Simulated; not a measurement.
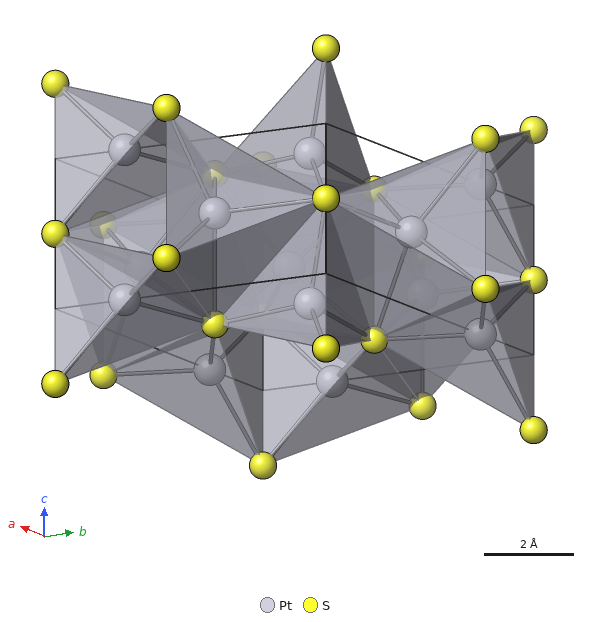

Fig. 1: The structure (polyhedral view of the cell of the calculation, seen at an oblique angle; polyhedra are completed across the faces of the cell).

# Single-point calculation of Pt$_{2}$S (part 1 of 2)

The run: single-point calculation of Pt$_{2}$S (P-62m, 9 atoms in the cell). Method and program: DFT PBE, scalar-relativistic, plane waves, PAW, spin-polarised.

The structure was made by swapping elements on the sites of another compound; it need not be a known phase. It belongs to a series of runs on one base structure; here: Fe2P type (P-62m, No. 189). Figures and captions count atoms from 1; the log counts them from 0 in places.

## The input
```yaml
crystal:
  lattice:
    - [6.410683137, 0.0, 0.0]
    - [-3.2053415686, 5.5518144524, 0.0]
    - [0.0, 0.0, 3.7491100986]
  atoms:
    - { symbol: Pt, position: [0.256005, 0.0, 0.0], spin: 1.0 }
    - { symbol: Pt, position: [0.743995, 0.743995, 0.0], spin: 1.0 }
    - { symbol: Pt, position: [0.0, 0.256005, 0.0], spin: 1.0 }
    - { symbol: Pt, position: [0.589005, 0.0, 0.5], spin: 1.0 }
    - { symbol: Pt, position: [0.410995, 0.410995, 0.5], spin: 1.0 }
    - { symbol: Pt, position: [0.0, 0.589005, 0.5], spin: 1.0 }
    - { symbol: S, position: [0.3333333333, 0.6666666667, 0.0] }
    - { symbol: S, position: [0.6666666667, 0.3333333333, 0.0] }
    - { symbol: S, position: [0.0, 0.0, 0.5] }
basis:
  ecutwfc: 420
kpoints:
  mp_grid: { grid: [3, 3, 6] }
hamiltonian:
  xc: pbe
scf:
  occupations: { method: gaussian, width: 0.1 }
  lower_state_search: "off"
output:
  forces: true
  stress: true
  eigenvalues: true
  populations: true
magnetization:
  spin_polarized: true
```

Run on 1 thread of Intel Xeon @ 2.90GHz (Ice Lake), 192 GiB of memory available, shared host.

Launch command:
```bash
dft run input.yaml --threads 1 --pin off --max-ram 2560MiB --backend cpu --events-out ev --progress --plain --runs-dir out
```

## The program's output
```
Engine: dft, x86_64-unknown-linux-gnu
Pseudopotentials: kind: paw
Pseudopotential: Pt, paw, valence charge 18, recommended cutoff 420 eV (normal), Pt.paw
Pseudopotential: S, paw, valence charge 6, recommended cutoff 420 eV (normal), S.paw
Functional definition: PBE
  parameter kappa = 0.804
  parameter beta = 0.06672455060314922
  exchange = pbe_x(kappa = kappa, mu = beta*pi^2/3)
  correlation = pbe_c(beta = beta)
Crystal: 9 atoms, lattice volume = 133.434 Å³
Basis set: ecut = 420 eV, 2641 PW (Γ), exchange–correlation on 90×90×54 points (8 copies of the dense FFT grid, shifted against one another)
Bands: 80, of which v1, the nominal top of the filled ones, is band 63 counted from 1 (62 counted from 0)
Symmetry: 12 space group operations
Space group: P-62m (ITA 189), of the structure as read, at distance tolerance 5.1e-5 Å
Magnetic group: BNS 189.221 (UNI 1451), of the structure as read, at distance tolerance 5.1e-5 Å
k-points: 12 of 54 (time reversal used)
Non-local potential: Pt, projectors of the file, l = 0: 3, l = 1: 2, l = 2: 2, l = 3: 1
Non-local potential: S, projectors of the file, l = 0: 2, l = 1: 2, l = 2: 2
PAW form: soft (Blöchl's): semilocal exchange-correlation on the pseudo side does not see the compensation charge
PAW one-centre angular grid: Pt, 590 points (default); XC on 64 Gauss nodes
PAW one-centre angular grid: S, 110 points (default); XC on 64 Gauss nodes
Initial density: superposition of atomic densities (chi_scale 0.1, normalization cell)
Starting moments: Σ|m| = 6 μB on 6 of 9 sites
Initial wavefunctions: pseudopotential atomic-orbital guess
Functional: x = pbe(κ = 0.804, μ = 0.2195149727645171), c = pbe(β = 0.06672455060314922)
SCF iter   1: F=—  HF=-77840.921912 eV  |F-HF|=—  |Δ(HF+E_count)|=         —  Δρ=6.69e-2 (↑6.69e-2 ↓3.23e-2)  dr2=6.06e0  dr2_m=2.25e0  M=1.080 μB ∫|m|=1.213 μB  β_m=0.30  ethr=3.10e-3  ⟨swp⟩=5.2  Hψ=6787  notcnv=0  defer=20
preconditioner: auto → Kerker (q_TF=auto, 2.702 Å⁻¹)  [metal: Δε(μ)=0.007 eV  Ē_g=9.269 eV  σ=0.100 eV  W_gap=0.04  n_scr=44 (ndim 8)  ℏωp=28.4 eV  f_vac=0.000  D(μ)=6.93/eV (n_scr^D=68)]
spin=Collinear: Kerker preconditioning applied to the charge; magnetization (m = ρ↑ − ρ↓) channel mixes plain (no charge-response kernel on spin).
SCF iter   2: F=—  HF=-77840.323563 eV  |F-HF|=—  |Δ(HF+E_count)|=   5.98e-1  Δρ=4.56e-2 (↑4.56e-2 ↓2.60e-2)  dr2=1.74e0  dr2_m=1.30e0  M=0.746 μB ∫|m|=0.892 μB  β_m=0.30  ethr=3.10e-3  ⟨swp⟩=2.0  Hψ=2365  notcnv=0  defer=200
SCF iter   3: F=—  HF=-77840.112908 eV  |F-HF|=—  |Δ(HF+E_count)|=   2.11e-1  Δρ=2.56e-2 (↑2.56e-2 ↓2.49e-2)  dr2=1.49e-1  dr2_m=7.23e-1  M=0.579 μB ∫|m|=0.694 μB  β_m=0.30  ethr=1.38e-3  ⟨swp⟩=2.0  Hψ=2565  notcnv=0  defer=224
SCF iter   4: F=—  HF=-77840.191048 eV  |F-HF|=—  |Δ(HF+E_count)|=   7.81e-2  Δρ=1.90e-2 (↑1.72e-2 ↓1.90e-2)  dr2=3.06e-2  dr2_m=3.92e-1  M=0.502 μB ∫|m|=0.589 μB  β_m=0.30  ethr=1.18e-4  ⟨swp⟩=1.9  Hψ=2695  notcnv=0  defer=224
SCF iter   5: F=—  HF=-77840.241507 eV  |F-HF|=—  |Δ(HF+E_count)|=   5.05e-2  Δρ=1.33e-2 (↑1.31e-2 ↓1.33e-2)  dr2=2.85e-3  dr2_m=2.13e-1  M=0.442 μB ∫|m|=0.507 μB  β_m=0.30  ethr=2.43e-5  ⟨swp⟩=2.0  Hψ=2556  notcnv=0  defer=224
SCF iter   6: F=—  HF=-77840.269785 eV  |F-HF|=—  |Δ(HF+E_count)|=   2.83e-2  Δρ=9.87e-3 (↑9.86e-3 ↓9.87e-3)  dr2=5.69e-4  dr2_m=1.19e-1  M=0.379 μB ∫|m|=0.430 μB  β_m=0.30  ethr=2.26e-6  ⟨swp⟩=2.0  Hψ=2480  notcnv=0  defer=224
SCF iter   7: F=—  HF=-77840.286044 eV  |F-HF|=—  |Δ(HF+E_count)|=   1.63e-2  Δρ=7.47e-3 (↑7.47e-3 ↓7.44e-3)  dr2=1.23e-4  dr2_m=6.79e-2  M=0.319 μB ∫|m|=0.361 μB  β_m=0.30  ethr=4.52e-7  ⟨swp⟩=2.0  Hψ=3151  notcnv=0  defer=224
Mixer restart at iter 7: flushing history
spin-set hold released at iteration 7 (site moments contracting): the magnetisation degrees of freedom join the quasi-Newton model from the next iteration; the mixer history was flushed
SCF iter   8: F=—  HF=-77840.295507 eV  |F-HF|=—  |Δ(HF+E_count)|=   9.46e-3  Δρ=5.70e-3 (↑5.70e-3 ↓5.68e-3)  dr2=4.87e-5  dr2_m=3.96e-2  M=0.266 μB ∫|m|=0.300 μB  β_m=0.65  ethr=9.75e-8  ⟨swp⟩=2.0  Hψ=2577  notcnv=0  defer=224
SCF iter   9: F=—  HF=-77840.310182 eV  |F-HF|=—  |Δ(HF+E_count)|=   1.47e-2  Δρ=5.49e-4 (↑5.49e-4 ↓5.26e-4)  dr2=7.68e-5  dr2_m=3.42e-4  M=0.052 μB ∫|m|=0.063 μB  β_m=0.82  ethr=3.86e-8  ⟨swp⟩=3.0  Hψ=4057  notcnv=0  defer=224
SCF iter  10: F=—  HF=-77840.310507 eV  |F-HF|=—  |Δ(HF+E_count)|=   3.25e-4  Δρ=2.44e-4 (↑2.18e-4 ↓2.44e-4)  dr2=6.28e-5  dr2_m=5.77e-5  M=0.022 μB ∫|m|=0.027 μB  β_m=0.91  ethr=3.86e-8  ⟨swp⟩=2.0  Hψ=3172  notcnv=0  defer=224
SCF iter  11: F=—  HF=-77840.310569 eV  |F-HF|=—  |Δ(HF+E_count)|=   6.28e-5  Δρ=1.00e-4 (↑1.00e-4 ↓8.25e-5)  dr2=3.42e-5  dr2_m=5.56e-6  M=0.007 μB ∫|m|=0.008 μB  β_m=0.89  ethr=3.86e-8  ⟨swp⟩=2.0  Hψ=2944  notcnv=0  defer=224
SCF iter  12: F=—  HF=-77840.310573 eV  |F-HF|=—  |Δ(HF+E_count)|=   3.54e-6  Δρ=1.53e-5 (↑1.53e-5 ↓1.47e-5)  dr2=1.47e-7  dr2_m=2.52e-7  M=0.001 μB ∫|m|=0.001 μB  β_m=0.94  ethr=2.72e-8  ⟨swp⟩=2.0  Hψ=2597  notcnv=0  defer=224
iter 13 did not close the SCF: its close was put off for a magnetic moment that had not settled (scf_convergence_deferred on its scf_iter line)
SCF iter  13: F=-77840.310573 eV  HF=-77840.310573 eV  |F-HF|=1.77e-8  |Δ(HF+E_count)|=   4.06e-7  Δρ=3.11e-6 (↑3.11e-6 ↓1.76e-6)  dr2=2.51e-8  dr2_m=3.49e-9  M=0.000 μB ∫|m|=0.000 μB  β_m=0.86  ethr=7.94e-11  ⟨swp⟩=9.5  Hψ=8794  notcnv=0
iter 14 did not close the SCF: its close was put off for a magnetic moment that had not settled (scf_convergence_deferred on its scf_iter line)
SCF iter  14: F=-77840.310573 eV  HF=-77840.310573 eV  |F-HF|=2.33e-10  |Δ(HF+E_count)|=  8.29e-10  Δρ=6.26e-7 (↑6.26e-7 ↓6.05e-7)  dr2=3.94e-10  dr2_m=4.07e-10  M=0.000 μB ∫|m|=0.000 μB  β_m=0.93  ethr=1.99e-11  ⟨swp⟩=1.4  Hψ=4626  notcnv=0
SCF iter  15: F=-77840.310573 eV  HF=-77840.310573 eV  |F-HF|=0.00e0  |Δ(HF+E_count)|=  5.09e-10  Δρ=1.15e-7 (↑1.15e-7 ↓1.08e-7)  dr2=5.69e-11  dr2_m=7.96e-12  M=-0.000 μB ∫|m|=0.000 μB  ethr=1.00e-12  ⟨swp⟩=1.0  Hψ=4623  notcnv=0
WARN: the starting moments were not kept: the SCF closed with an absolute magnetisation of 4.8e-6 μB, where they sum to 6 μB in size (6 sites). That is at most 0.1 of that sum. Measured as dr2_m measures the in/out step, that magnetisation stands 1.4e-12 eV from none, at or under the dr2_threshold of 1.0e-7 eV: it is no larger than a step whose dr2_m would equal this threshold. The system may hold no moment; this SCF shows only that its start led to no more than that. To try another start: raise the starting moments (crystal.atoms[].spin, magnetization.per_species, magnetization.initial_magnetization, or on a non-collinear deck that types none of these the spinor_matrix: blocks that start its atoms; where the total moment is fixed, keep their sum and leave initial_magnetization as it is; typed ones take the place of any that the run laid by itself, positive ones on a crystal's lanthanoids without a Hubbard term where scf.initial_density.shell_occupations: [] is typed) or, if the notice of its spin-set hold's release reads "site moments contracting" or "site moments show no strong build", lengthen the hold (scf.mixing.spin_hold: { on: { confirm: 4 } }). Each may lead to a state that holds a moment. A second SCF, from the converged charge density, with the starting moments and any scf.initial_density.shell_occupations laid on it anew, would have followed, and was not run: the deck does not ask for one (magnetization.retry_lost_moments is false, the default). To let it run, set magnetization.retry_lost_moments: true and run the deck again, where that key's refused combinations let it; where memory then withholds it, that run's warning says so.
SCF 1 converged in 15 iterations: F = -77840.310573 eV  dr2 = 5.69e-11
  greatest PAW one-centre occupation: 1.000 electrons in one spin orbital (limit 2), on the Pt atom at site 1 (counted from 0), in its partial waves of l = 0
```

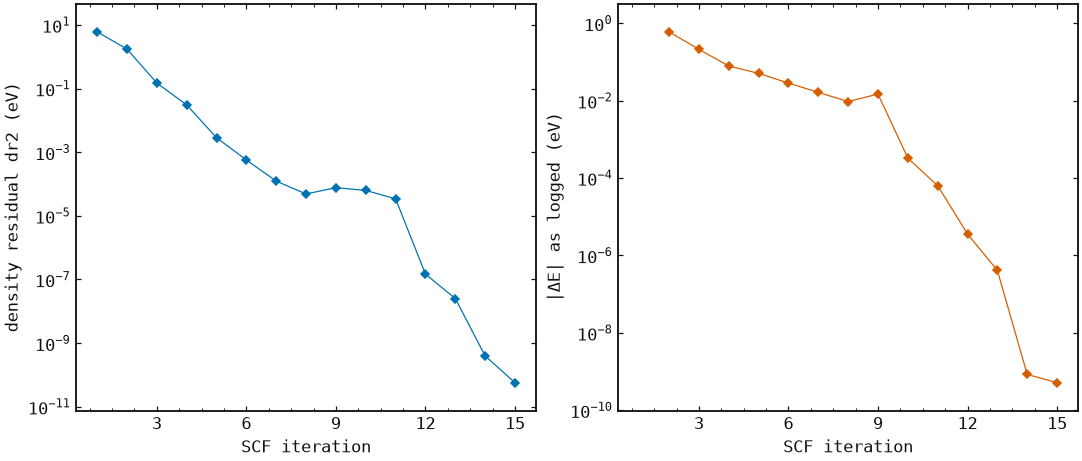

Fig. 2: Convergence of the self-consistent field: density residual dr2 and size of the energy change against the SCF iteration. The residual falls almost steadily, with no more than small rises.

```
SCF converged after 15 iterations
Magnetization: -0.0000 μB (63.0000 up, 63.0000 down)
Absolute magnetization: 0.0000 μB (∫|ρ↑−ρ↓|, with the PAW one-centre terms)
Spin contamination: 0.0000 ħ² per cell (⟨S²⟩ above its minimum at these occupations)
Per-site moments (μB) at R_I (Å): [(2.9761391119570867e-8, 0.9995259291636925), (2.976139105176278e-8, 0.9995259291636927), (2.9761391237994904e-8, 0.9995259291636925), (-1.9002682019012662e-7, 1.0868379703194075), (-1.9002682039373757e-7, 1.0868379703194073), (-1.900268202478214e-7, 1.0868379703194075), (-4.070952191029984e-8, 0.9995259291636925), (-4.0709522140398416e-8, 0.9995259291636925), (-6.020258914044046e-7, 1.0277282942833774)]
Free energy (F): -77840.310573 eV
Harris-Foulkes:  -77840.310573 eV  (|F-HF|=0.00e0)
Internal energy: -77840.274746 eV  (E = F + TS)
E sigma→0 (E₀):  -77840.292659 eV
Entropy (-TS):   -0.035828 eV (-3.981 meV/atom)
Fermi energy:    19.922214 eV
--- Per-component energies (eV) ---
  E_band       = -948.939448
  E_kinetic    = 4166.695472
  E_local      = -10671.605099  (includes V_loc(G=0)·N_el)
  E_nonlocal   = 1298.172929
  E_hartree    = 4046.446290
  E_xc         = -1864.956409
  E_vxc        = -2083.776357  (∫ρ·V_xc dr)
  E_paw        = -58529.613289  (= ΣΔE_a)
  E_vpaw       = -1751.320304  (= ΣTr[D̂ρ^β])
  E_aug_tail   = 0.001202  (compensation charges beyond the density's cutoff)
  E_ewald      = -16285.415842
  E_smearing   = -0.035828  (= −TS)
  E_closure    = 0.000000  (closes the sum)
  Σ components = -77840.310573   (vs F -77840.310573, Δ=0.00e0)
```

Run time: the PBE single point behind this (9 atoms in its input) took 38 s of wall time on one thread of Intel Xeon Platinum 8375C (Ice Lake). The machine was shared with other jobs. The program was a development build.
